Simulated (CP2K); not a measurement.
# C 1s spectrum of isocyanic acid

Isocyanic acid (CHNO) as a free molecule: its C 1s excitations, computed by linear-response time-dependent DFT in CP2K (PBE with 45 % exact exchange, aug-cc-pVTZ basis) at a relaxed geometry; the core level is corrected by the GW2X method. Each line is drawn as a Gaussian of 0.4 eV full width. The dashed line marks the ionisation threshold.

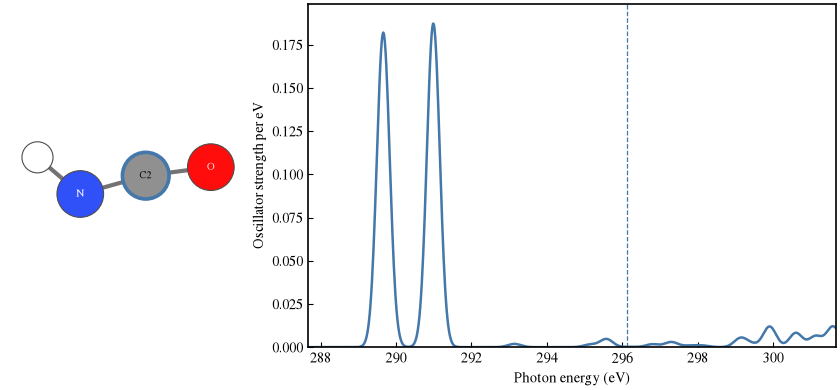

The first maximum lies at 289.7 eV, 6.5 eV below the threshold at 296.1 eV. C 1s lines computed in this way lie anywhere from about right to 2.5 eV too high, depending on the molecule; vibrations are left out. Lines above the threshold stand for a continuum and depend on the basis set.

Run time: 22 s on 2 threads of Arm Neoverse V1, shared host (CP2K, core-level spectrum, PBEh(45%), all-electron, CHNO, 4 atoms, basis aug-cc-pVTZ).
